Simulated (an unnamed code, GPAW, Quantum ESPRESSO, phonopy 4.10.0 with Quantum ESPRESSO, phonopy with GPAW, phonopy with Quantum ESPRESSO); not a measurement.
**Sr3V (Fm-3m): zone-centre modes from displaced atoms**

Aim: the zone-centre modes of Sr3V (Fm-3m) from the forces on displaced atoms, in more than one program.

Method: DFT PBEsol, plane waves, GBRV ultrasoft pseudopotentials (first level), in Quantum ESPRESSO 7.5.

The structure was built from a prototype and need not be the compound's stable phase.

## (1) Starting point

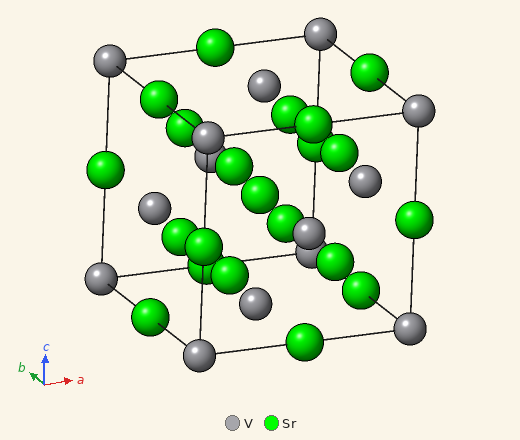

Start, viewed slightly off an axis; vanadium grey, strontium green. This picture shows the conventional cell, with its axes. Some periodic images of atoms are drawn too.

## (2) A first look

A cheap run with smearing and empty bands tells whether the crystal has a gap, which sets the smearing width and the k meshes later on.

This step: DFT PBEsol, scalar-relativistic, plane waves, PAW; PAW set soft_1 (unnamed code).

Contents of input.yaml:

```yaml
crystal:
  lattice:
    - [-4.41016932, 0.0, 4.41016932]
    - [0.0, 4.41016932, 4.41016932]
    - [-4.41016932, 4.41016932, 0.0]
  atoms:
    - { symbol: V, position: [0.0, 0.0, 0.0] }
    - { symbol: Sr, position: [0.5, 0.5, 0.5] }
    - { symbol: Sr, position: [0.75, 0.75, 0.75] }
    - { symbol: Sr, position: [0.25, 0.25, 0.25] }
kpoints:
  mp_grid: { grid: [4, 4, 4] }
hamiltonian:
  xc: pbesol
  pseudopotentials: { kind: paw, paw: { folder: soft_1 }, xc_functional: pbe }
scf:
  occupations: { method: gaussian, width: 0.1 }
output:
  forces: true
  stress: true
  eigenvalues: true
```

The run is started by

```console
> dft run input.yaml --threads 4 --pin off --max-ram 9216MiB --backend cpu --events-out ev --progress --plain --runs-dir out
```

Numbers of over 12 decimals in the logs are rounded to 6 here.

What it wrote:

```text
Engine: dft, aarch64-unknown-linux-gnu
Pseudopotentials: kind: paw
Pseudopotential: V, paw, valence charge 13, recommended cutoff 420 eV (normal), soft_1/V.paw
Pseudopotential: Sr, paw, valence charge 10, recommended cutoff 420 eV (normal), soft_1/Sr.paw
Functional definition: PBEsol
  exchange = pbesol_x
  correlation = pbesol_c
Crystal: 4 atoms, lattice volume = 171.552 Å³
Basis set: ecut = 420 eV, 3383 PW (Γ), exchange–correlation on 90×90×90 points (8 copies of the dense FFT grid, shifted against one another)
Bands: 26, of which v1, the nominal top of the filled ones, is band 22 counted from 1 (21 counted from 0)
Symmetry: 48 space group operations
Space group: Fm-3m (ITA 225), of the structure as read, at distance tolerance 5.6e-5 Å
k-points: 8 of 64
Non-local potential: V, projectors of the file, l = 0: 3, l = 1: 2, l = 2: 3, l = 3: 1
Non-local potential: Sr, projectors of the file, l = 0: 3, l = 1: 2, l = 2: 2
[...]
E_smearing   = -0.093143  (= −TS)
  E_closure    = 0.000000  (closes the sum)
  Σ components = -13357.826944   (vs F -13357.826944, Δ=0.00e0)
--- Forces (eV/Å), atoms counted from 1 ---
  atom   1  V      0.00000000     0.00000000     0.00000000
  atom   2  Sr     0.00000000     0.00000000    -0.00000000
  atom   3  Sr     0.00000000    -0.00000000     0.00000000
  atom   4  Sr     0.00000000     0.00000000     0.00000000
  max |Σ_I F_I| component: 2.78e-17 eV/Å
--- Stress (GPa, compression-positive) ---
       -2.739017      -0.000000       0.000000
       -0.000000      -2.739017       0.000000
        0.000000       0.000000      -2.739017
  P = ⅓ Tr σ = -2.7390 GPa (-27.390 kbar)
--- Band table (eV; the first three rows and the last of 8) ---
  k-point 0: bands = [... 18 lower, 5.4745, 5.8851, 5.8851, 5.8851, 6.2859, 6.2859, 6.2859, 7.4289]
  k-point 1: bands = [... 18 lower, 5.6187, 5.6187, 5.7931, 5.9293, 5.9293, 6.2336, 6.2336, 7.3679]
  k-point 2: bands = [... 18 lower, 5.8119, 5.8119, 5.8608, 6.0566, 6.0566, 6.0675, 6.0675, 6.8652]
  k-point 7: bands = [... 18 lower, 4.6713, 4.7530, 6.0052, 6.0996, 6.1410, 6.1410, 6.2535, 7.1786]
[key lines of the parts left out:]
SCF converged after 11 iterations
Free energy (F): -13357.826944 eV
Fermi energy:    5.995743 eV
```

Elapsed: 0.84 s, on 4 threads of Arm Neoverse V2, shared host; peak memory 0.44 GiB; 2.7 s of CPU time.

Numbers from this step:

```yaml
pressure: -2.739 GPa
volume_per_atom: 42.89 Å³
gap_on_the_k_mesh: 0 eV
```

No gap opens on this mesh, so smearing is kept; the start stands at -2.7 GPa.

## (3) The level's own cell, Quantum ESPRESSO PBEsol

A level has its own equilibrium cell, which is sought here; levels that aren't relaxed below take the first one's cell. Plane waves with GBRV ultrasoft potentials: the basis doesn't move with the atoms and converges with the cutoff.

This step: DFT PBEsol, plane waves, GBRV ultrasoft pseudopotentials (Quantum ESPRESSO 7.5).

Contents of relax.py:

```python
import os
import numpy as np
from ase.io import read, write
from ase.calculators.espresso import Espresso, EspressoProfile
from ase.constraints import FixSymmetry
from ase.optimize import BFGS
from ase.filters import FrechetCellFilter

def calculator(label):
    return Espresso(profile=EspressoProfile(command='mpirun -n 4 pw.x -nk 4', pseudo_dir=os.path.abspath('pseudo')), directory=label,
                    pseudopotentials={'V': 'V.upf', 'Sr': 'Sr.upf'}, kpts=(8, 8, 8),
                    input_data=dict(ecutwfc=54.0, ecutrho=324.0, occupations='smearing', smearing='fd', degauss=0.00735, conv_thr=1e-10,
                                    mixing_beta=0.7, electron_maxstep=200, tprnfor=True, tstress=True, disk_io='none'))

atoms = read('POSCAR')
atoms.set_constraint(FixSymmetry(atoms, symprec=1e-3))
atoms.calc = calculator('relax')
opt = BFGS(FrechetCellFilter(atoms), trajectory='relax.traj')
if not opt.run(fmax=0.002, steps=80):
    raise RuntimeError('relaxation not converged')
print('cell', atoms.cell.cellpar().round(4), 'volume per atom', round(atoms.get_volume() / len(atoms), 4))
```

Contents of POSCAR:

```
V  Sr
 1.0000000000000000
    -4.4101693199999996    0.0000000000000000    4.4101693199999996
     0.0000000000000000    4.4101693199999996    4.4101693199999996
    -4.4101693199999996    4.4101693199999996    0.0000000000000000
 V   Sr 
   1   3
Direct
 -0.0000000000000000  0.0000000000000000 -0.0000000000000000
  0.5000000000000000  0.5000000000000000  0.5000000000000000
  0.7500000000000000  0.7500000000000000  0.7500000000000000
  0.2500000000000000  0.2500000000000000  0.2500000000000000
```

The run is started by

```console
> python relax.py
```

What it wrote:

```text
[clock times left out]
Step          Energy          fmax
BFGS:    0    -4828.237164        0.702581
BFGS:    1    -4828.257926        0.677146
BFGS:    2    -4828.499816        0.110234
BFGS:    3    -4828.505377        0.014180
BFGS:    4    -4828.505481        0.000262
cell [ 5.8671  5.8671  5.8671 60.     60.     60.    ] volume per atom 35.7025
```

The steps of the relaxation:

| step | energy less that of the first step (eV) | volume (Å³) |
| --- | --- | --- |
| 1 | 0.0000 | 171.55 |
| 2 | -0.0208 | 170.27 |
| 3 | -0.2627 | 146.55 |
| 4 | -0.2682 | 142.34 |
| 5 | -0.2683 | 142.81 |

| conventional cell, symmetrised | before | after | change |
| --- | --- | --- | --- |
| a (Å) | 8.820 | 8.297 | -5.9 % |
| b (Å) | 8.820 | 8.297 | -5.9 % |
| c (Å) | 8.820 | 8.297 | -5.9 % |
| volume (Å³/atom) | 42.89 | 35.70 | -16.8 % |

The relaxed structure:

```cif
data_structure
_symmetry_space_group_name_H-M 'P 1'
_symmetry_Int_Tables_number 1
_cell_length_a 5.8671
_cell_length_b 5.8671
_cell_length_c 5.8671
_cell_angle_alpha 60.000
_cell_angle_beta 60.000
_cell_angle_gamma 60.000
_cell_volume 142.81
loop_
_atom_site_label
_atom_site_type_symbol
_atom_site_fract_x
_atom_site_fract_y
_atom_site_fract_z
_atom_site_occupancy
V1 V 0.00000 0.00000 0.00000 1
Sr2 Sr 0.50000 0.50000 0.50000 1
Sr3 Sr 0.75000 0.75000 0.75000 1
Sr4 Sr 0.25000 0.25000 0.25000 1
```

Numbers from this step:

```yaml
volume_per_atom: 35.70 Å³
```

The cutoff is raised for this step, since the stress converges more slowly than the forces and a low one would shrink the cell.

## (4) Displaced cells, Quantum ESPRESSO PBEsol (own cell)

At the zone centre all cells move alike, so single atoms of the unit cell are moved, by 0.03 Å along the few directions that symmetry leaves unlike.

Contents of forces.py:

```python
import os
import numpy as np
from ase.io import read, write
from ase.calculators.espresso import Espresso, EspressoProfile
from glob import glob

def calculator(label):
    return Espresso(profile=EspressoProfile(command='mpirun -n 4 pw.x -nk 4', pseudo_dir=os.path.abspath('pseudo')), directory=label,
                    pseudopotentials={'V': 'V.upf', 'Sr': 'Sr.upf'}, kpts=(8, 8, 8),
                    input_data=dict(ecutwfc=40.0, ecutrho=240.0, occupations='smearing', smearing='fd', degauss=0.00735, conv_thr=1e-10,
                                    mixing_beta=0.7, electron_maxstep=200, tprnfor=True, tstress=False, disk_io='none'))

forces = []
for name in sorted(glob('POSCAR-*')):
    atoms = read(name, format='vasp')
    atoms.calc = calculator(name.replace('POSCAR', 'disp'))
    forces.append(atoms.get_forces())
    print(name, 'energy', round(atoms.get_potential_energy(), 6), 'eV  largest force', round(float(abs(forces[-1]).max()), 5), 'eV/A', flush=True)
np.save('forces.npy', np.array(forces))
```

Contents of POSCAR:

```
V  Sr
 1.0000000000000000
    -4.1486774000000013    0.0000000000000000    4.1486774000000013
     0.0000000000000000    4.1486774000000013    4.1486774000000013
    -4.1486774000000013    4.1486774000000013    0.0000000000000000
 V   Sr 
   1   3
Direct
 -0.0000000000000000  0.0000000000000000 -0.0000000000000000
  0.5000000000000000  0.5000000000000000  0.5000000000000000
  0.7500000000000000  0.7500000000000000  0.7500000000000000
  0.2500000000000000  0.2500000000000000  0.2500000000000000
```

Contents of displace.py:

```python
import phonopy
from phonopy.interface.calculator import read_crystal_structure, write_supercells_with_displacements

cell, info = read_crystal_structure('POSCAR', interface_mode='vasp')
ph = phonopy.Phonopy(cell, supercell_matrix=[1, 1, 1], primitive_matrix='P')
ph.generate_displacements(distance=0.03)
write_supercells_with_displacements('vasp', ph.supercell, ph.supercells_with_displacements)
ph.save('phonopy_disp.yaml')
print(len(ph.supercells_with_displacements), 'displaced supercells of', len(ph.supercell), 'atoms')
```

The run is started by

```console
> python displace.py
> python forces.py
```

What it wrote:

```text
POSCAR-001 energy -4828.500728 eV  largest force 0.02274 eV/A
POSCAR-002 energy -4828.500048 eV  largest force 0.05478 eV/A
POSCAR-003 energy -4828.499944 eV  largest force 0.05966 eV/A
```

Hardware: 4 MPI ranks.

The largest force components lie between 0.023 and 0.060 eV/Å. The forces are taken at 40 Ry, well under the cutoff of the relaxation, so they carry a larger basis error.

## (5) From forces to phonons, Quantum ESPRESSO PBEsol (own cell)

Forces over shifts give the constants, symmetry fills in the rest, and the drift of the forces is removed so that the acoustic modes vanish at Γ.

Contents of phonons.py:

```python
import numpy as np
import phonopy

ph = phonopy.load('phonopy_disp.yaml', produce_fc=False, is_nac=False)
f = np.load('forces.npy')
ph.forces = f - f.mean(axis=1, keepdims=True)
ph.produce_force_constants()
ph.symmetrize_force_constants()
ph.run_qpoints([[0, 0, 0]])
print('THz', np.round(ph.qpoints.frequencies[0], 3))
ph.set_irreps([0, 0, 0], degeneracy_tolerance=0.05)
ph.show_irreps()
```

The run is started by

```console
> python phonons.py
```

What it wrote:

```text
THz [-0.     0.     0.     2.094  2.094  2.094  3.074  3.074  3.074  3.769
  3.769  3.769]

-------------------------------
  Irreducible representations
-------------------------------
q-point: [0. 0. 0.]
Point group: m-3m
Point group at q-point: m-3m

Original rotation matrices:

     1         2         3         4         5         6
 --------  --------  --------  --------  --------  --------
  1  0  0  -1  0  0   1  1  1  -1 -1 -1   0  1  0   0 -1  0
  0  1  0   0 -1  0   0  0 -1   0  0  1   1  0  0  -1  0  0
  0  0  1   0  0 -1  -1  0  0   1  0  0  -1 -1 -1   1  1  1

     7         8         9        10        11        12
 --------  --------  --------  --------  --------  --------
  0  0 -1   0  0  1   0  0  1   0  0 -1  -1  0  0   1  0  0
  1  1  1  -1 -1 -1  -1 -1 -1   1  1  1   0 -1  0   0  1  0
  0 -1  0   0  1  0   1  0  0  -1  0  0   1  1  1  -1 -1 -1

    13        14        15        16        17        18
 --------  --------  --------  --------  --------  --------
 -1 -1 -1   1  1  1   0 -1  0   0  1  0   0  0  1   0  0 -1
  0  0  1   0  0 -1  -1  0  0   1  0  0   0  1  0   0 -1  0
  0  1  0   0 -1  0   0  0 -1   0  0  1  -1 -1 -1   1  1  1

    19        20        21        22        23        24
 --------  --------  --------  --------  --------  --------
 -1  0  0   1  0  0  -1 -1 -1   1  1  1   0 -1  0   0  1  0
  0  0 -1   0  0  1   1  0  0  -1  0  0   1  1  1  -1 -1 -1
  0 -1  0   0  1  0   0  0  1   0  0 -1  -1  0  0   1  0  0

    25        26        27        28        29        30
 --------  --------  --------  --------  --------  --------
  1  0  0  -1  0  0   1  1  1  -1 -1 -1   0  1  0   0 -1  0
 -1 -1 -1   1  1  1   0 -1  0   0  1  0   0  0  1   0  0 -1
  0  1  0   0 -1  0   0  0 -1   0  0  1   1  0  0  -1  0  0

    31        32        33        34        35        36
 --------  --------  --------  --------  --------  --------
  0  0 -1   0  0  1  -1 -1 -1   1  1  1   0 -1  0   0  1  0
[...]
37        38        39        40        41        42
 --------  --------  --------  --------  --------  --------
[...]
43        44        45        46        47        48
 --------  --------  --------  --------  --------  --------
[...]
Transformation matrix:

-0.500  0.000 -0.500
 0.000  0.500  0.500
 0.500  0.500  0.000

Rotation matrices after transformation matrix:

     E         i        C4        S4       C4^2       sgh
 --------  --------  --------  --------  --------  --------
[...]
C4        S4       C4^2       sgh       C2        sgd
 --------  --------  --------  --------  --------  --------
[...]
C4^2       sgh       C2        sgd       C3        S6
 --------  --------  --------  --------  --------  --------
[...]
C2        sgd       C3        S6        C4        S4
 --------  --------  --------  --------  --------  --------
[...]
C3        S6        C2        sgd       C3        S6
 --------  --------  --------  --------  --------  --------
[...]
C4        S4        C3        S6        C4        S4
 --------  --------  --------  --------  --------  --------
[...]
0  1  0   0 -1  0   0  0  1   0  0 -1   0  0  1   0  0 -1
  1  0  0  -1  0  0   1  0  0  -1  0  0   0 -1  0   0  1  0

    C3        S6        C2        sgd       C3        S6
 --------  --------  --------  --------  --------  --------
  0 -1  0   0  1  0  -1  0  0   1  0  0   0 -1  0   0  1  0
  0  0  1   0  0 -1   0  0  1   0  0 -1   0  0 -1   0  0  1
 -1  0  0   1  0  0   0  1  0   0 -1  0   1  0  0  -1  0  0

    C2        sgd       C3        S6        C4        S4
 --------  --------  --------  --------  --------  --------
 -1  0  0   1  0  0   0  1  0   0 -1  0   1  0  0  -1  0  0
  0  0 -1   0  0  1   0  0 -1   0  0  1   0  0 -1   0  0  1
  0 -1  0   0  1  0  -1  0  0   1  0  0   0  1  0   0 -1  0

Character table:

  1 (  -0.000): T1u
    ( 3,   0.0) ( 3, 180.0) ( 1,   0.0) ( 1, 180.0) ( 1, 180.0) ( 1,   0.0)
    ( 1,   0.0) ( 1, 180.0) ( 1, 180.0) ( 1,   0.0) ( 1, 180.0) ( 1,   0.0)
    ( 1, 180.0) ( 1,   0.0) ( 1, 180.0) ( 1,   0.0) ( 0,   0.0) ( 0,   0.0)
    ( 1, 180.0) ( 1,   0.0) ( 0,   0.0) ( 0,   0.0) ( 1,   0.0) ( 1, 180.0)
    ( 0,   0.0) ( 0,   0.0) ( 1, 180.0) ( 1,   0.0) ( 0,   0.0) ( 0,   0.0)
    ( 1,   0.0) ( 1, 180.0) ( 0,   0.0) ( 0,   0.0) ( 1,   0.0) ( 1, 180.0)
    ( 0,   0.0) ( 0,   0.0) ( 1, 180.0) ( 1,   0.0) ( 0,   0.0) ( 0,   0.0)
    ( 1, 180.0) ( 1,   0.0) ( 0,   0.0) ( 0,   0.0) ( 1,   0.0) ( 1, 180.0)

  4 (   2.094): T1u
    ( 3,   0.0) ( 3, 180.0) ( 1,   0.0) ( 1, 180.0) ( 1, 180.0) ( 1,   0.0)
    ( 1,   0.0) ( 1, 180.0) ( 1, 180.0) ( 1,   0.0) ( 1, 180.0) ( 1,   0.0)
    ( 1, 180.0) ( 1,   0.0) ( 1, 180.0) ( 1,   0.0) ( 0,   0.0) ( 0,   0.0)
    ( 1, 180.0) ( 1,   0.0) ( 0,   0.0) ( 0,   0.0) ( 1,   0.0) ( 1, 180.0)
    ( 0,   0.0) ( 0,   0.0) ( 1, 180.0) ( 1,   0.0) ( 0,   0.0) ( 0,   0.0)
    ( 1,   0.0) ( 1, 180.0) ( 0,   0.0) ( 0,   0.0) ( 1,   0.0) ( 1, 180.0)
    ( 0,   0.0) ( 0,   0.0) ( 1, 180.0) ( 1,   0.0) ( 0,   0.0) ( 0,   0.0)
    ( 1, 180.0) ( 1,   0.0) ( 0,   0.0) ( 0,   0.0) ( 1,   0.0) ( 1, 180.0)

  7 (   3.074): T2g
[...]
10 (   3.769): T1u
    ( 3,   0.0) ( 3, 180.0) ( 1,   0.0) ( 1, 180.0) ( 1, 180.0) ( 1,   0.0)
    ( 1,   0.0) ( 1, 180.0) ( 1, 180.0) ( 1,   0.0) ( 1, 180.0) ( 1,   0.0)
    ( 1, 180.0) ( 1,   0.0) ( 1, 180.0) ( 1,   0.0) ( 0,   0.0) ( 0,   0.0)
    ( 1, 180.0) ( 1,   0.0) ( 0,   0.0) ( 0,   0.0) ( 1,   0.0) ( 1, 180.0)
    ( 0,   0.0) ( 0,   0.0) ( 1, 180.0) ( 1,   0.0) ( 0,   0.0) ( 0,   0.0)
    ( 1,   0.0) ( 1, 180.0) ( 0,   0.0) ( 0,   0.0) ( 1,   0.0) ( 1, 180.0)
    ( 0,   0.0) ( 0,   0.0) ( 1, 180.0) ( 1,   0.0) ( 0,   0.0) ( 0,   0.0)
    ( 1, 180.0) ( 1,   0.0) ( 0,   0.0) ( 0,   0.0) ( 1,   0.0) ( 1, 180.0)
```

Worked out from the results:

* highest optical zone-centre mode (no LO-TO term): 125.7 cm⁻¹
* lowest optical zone-centre mode: 69.85 cm⁻¹

No LO-TO term; unit eigenvectors of the mass-weighted matrix. Modes at Γ, with each element's share of the kinetic energy:

| mode | frequency (cm⁻¹) | symmetry | V % | Sr % |
| --- | --- | --- | --- | --- |
| 1 | 0.0 | T1u | 16 | 84 |
| 2 | 0.0 | T1u | 16 | 84 |
| 3 | 0.0 | T1u | 16 | 84 |
| 4 | 69.8 | T1u | 69 | 31 |
| 5 | 69.8 | T1u | 69 | 31 |
| 6 | 69.8 | T1u | 69 | 31 |
| 7 | 102.5 | T2g | 0 | 100 |
| 8 | 102.5 | T2g | 0 | 100 |
| 9 | 102.5 | T2g | 0 | 100 |
| 10 | 125.7 | T1u | 15 | 85 |
| 11 | 125.7 | T1u | 15 | 85 |
| 12 | 125.7 | T1u | 15 | 85 |

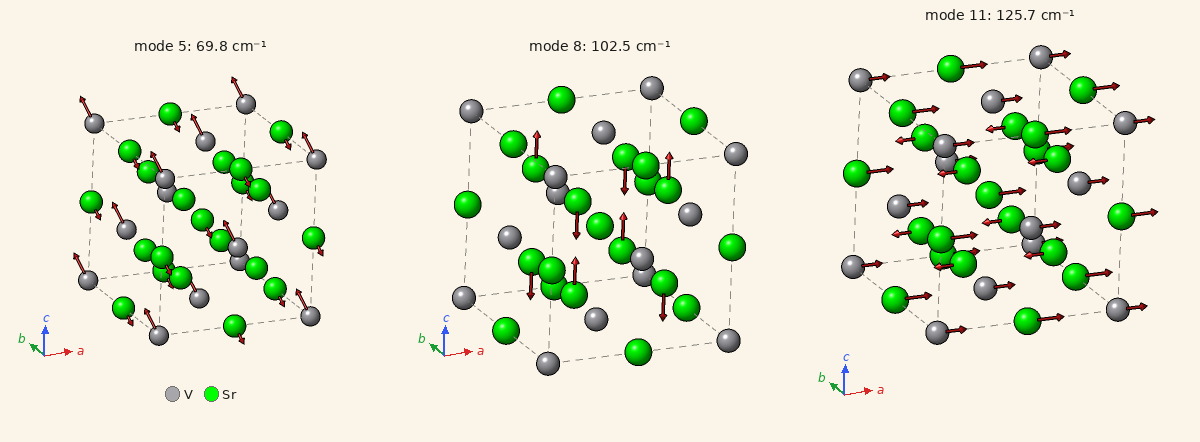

Displacement patterns of modes 5, 8 and 11 at Γ; arrows are exaggerated. Some periodic images of atoms are drawn too.

The lowest optical mode at Γ lies at 70 cm⁻¹.

## (6) Relaxing the cell, GPAW LDA

A level has its own equilibrium cell, which is sought here; levels that aren't relaxed below take the first one's cell. Plane waves don't move with the atoms and converge with the cutoff; the PAW setups add fixed atomic parts.

This step: DFT LDA, scalar-relativistic, plane waves, GPAW PAW setups (GPAW 26.7.0).

Contents of relax.py:

```python
import os
import numpy as np
from ase.io import read, write
from gpaw import GPAW, PW, FermiDirac
from ase.constraints import FixSymmetry
from ase.optimize import BFGS
from ase.filters import FrechetCellFilter

def calculator(label):
    return GPAW(mode=PW(650), xc='LDA', kpts={'size': (10, 10, 10), 'gamma': True}, occupations=FermiDirac(0.1),
                convergence={'forces': 1e-4, 'density': 1e-7}, maxiter=200, txt=label + '.txt')

atoms = read('POSCAR')
atoms.set_constraint(FixSymmetry(atoms, symprec=1e-3))
atoms.calc = calculator('relax')
opt = BFGS(FrechetCellFilter(atoms), trajectory='relax.traj')
if not opt.run(fmax=0.002, steps=80):
    raise RuntimeError('relaxation not converged')
print('cell', atoms.cell.cellpar().round(4), 'volume per atom', round(atoms.get_volume() / len(atoms), 4))
```

POSCAR is that of step 4.

The run is started by

```console
> mpirun -n 4 gpaw python relax.py
```

What it wrote:

```text
[clock times left out]
Step          Energy          fmax
BFGS:    0      -11.747430        0.254752
BFGS:    1      -11.750100        0.243143
BFGS:    2      -11.776156        0.010271
BFGS:    3      -11.776243        0.000368
cell [ 5.7556  5.7556  5.7556 60.     60.     60.    ] volume per atom 33.7048
cell [ 5.7556  5.7556  5.7556 60.     60.     60.    ] volume per atom 33.7048
cell [ 5.7556  5.7556  5.7556 60.     60.     60.    ] volume per atom 33.7048
cell [ 5.7556  5.7556  5.7556 60.     60.     60.    ] volume per atom 33.7048
```

The steps of the relaxation:

| step | energy less that of the first step (eV) | volume (Å³) |
| --- | --- | --- |
| 1 | 0.0000 | 142.81 |
| 2 | -0.0027 | 142.42 |
| 3 | -0.0287 | 134.51 |
| 4 | -0.0288 | 134.82 |

| conventional cell, symmetrised | before | after | change |
| --- | --- | --- | --- |
| a (Å) | 8.297 | 8.140 | -1.9 % |
| b (Å) | 8.297 | 8.140 | -1.9 % |
| c (Å) | 8.297 | 8.140 | -1.9 % |
| volume (Å³/atom) | 35.70 | 33.70 | -5.6 % |

The relaxed structure:

```cif
data_structure
_symmetry_space_group_name_H-M 'P 1'
_symmetry_Int_Tables_number 1
_cell_length_a 5.7556
_cell_length_b 5.7556
_cell_length_c 5.7556
_cell_angle_alpha 60.000
_cell_angle_beta 60.000
_cell_angle_gamma 60.000
_cell_volume 134.82
loop_
_atom_site_label
_atom_site_type_symbol
_atom_site_fract_x
_atom_site_fract_y
_atom_site_fract_z
_atom_site_occupancy
V1 V 0.00000 0.00000 0.00000 1
Sr2 Sr 0.50000 0.50000 0.50000 1
Sr3 Sr 0.75000 0.75000 0.75000 1
Sr4 Sr 0.25000 0.25000 0.25000 1
```

Numbers from this step:

| Property | Result |
| --- | --- |
| volume per atom | 33.70 Å³ |

Its volume is 5.6 % below that of the first level. The cutoff is raised for this step, since the stress converges more slowly than the forces and a low one would shrink the cell.

(Part 1 of 2 ends here.)

[Host names and launcher messages were left out of these logs when they were recorded.]

[Logs are printed without paths, hosts, clocks, repeated set-up lines and the standing remarks that a program may print on its own settings, such as how far it seeks lower states.]

[Hosts, paths, dates, database ids (printed as entryN), source tags and the programs' standing remarks are cut or masked in the printed files.]
